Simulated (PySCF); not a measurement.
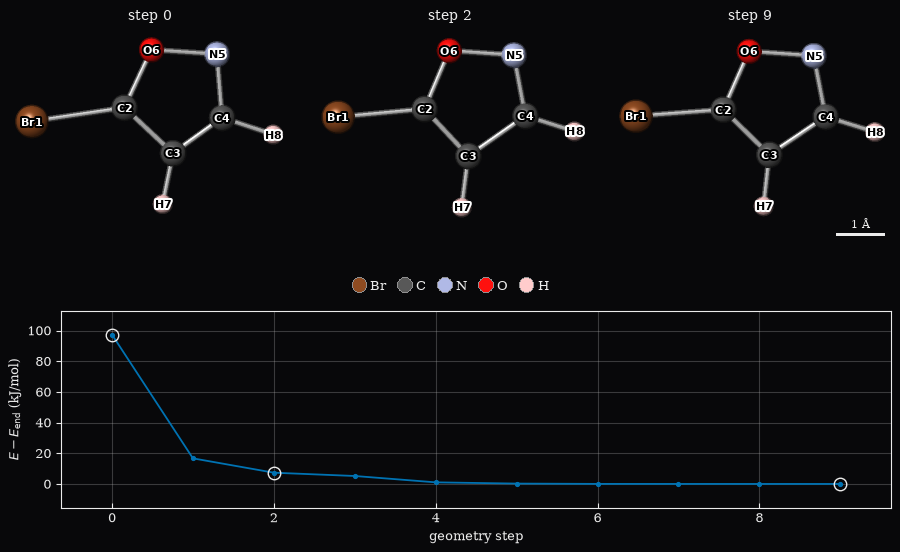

Frames of a relaxation of C3H2BrNO, marked on the history of the run. Style: ball-and-stick. Shown face on.

The start comes from MMFF94s. Its atoms were then displaced at random by about 0.03 Å.

These are results of PBE0-D3(BJ)/def2-SVP geometry optimisation, gas phase in PySCF, not measurements. 

**Describe the path.**

After 9 geometry steps the energy has fallen by 97.3 kJ/mol. The atom that moves furthest after the best rigid fit is Br1 (0.14 Å). Largest moves by element: Br 0.14 Å, C 0.08 Å, N 0.08 Å, H 0.06 Å, O 0.06 Å. Near-neighbour distances that change, for instance: C3–C4 1.265 → 1.420 Å, Br1–C2 1.967 → 1.845 Å, C2–C3 1.413 → 1.364 Å, C4–H8 1.134 → 1.090 Å. Bond angles that change, for instance: C3–C4–N5 120.4° → 112.2°, C4–C3–H7 136.8° → 129.7°, C2–C3–H7 121.7° → 128.3°. The run took 51 s on 1 thread of Arm Neoverse V1, with other jobs on the host. From step 0 to 2: Br1 moves most (0.16 Å), energy −90.0 kJ/mol. From step 2 to 9: Br1 moves most (0.05 Å), energy −7.33 kJ/mol.
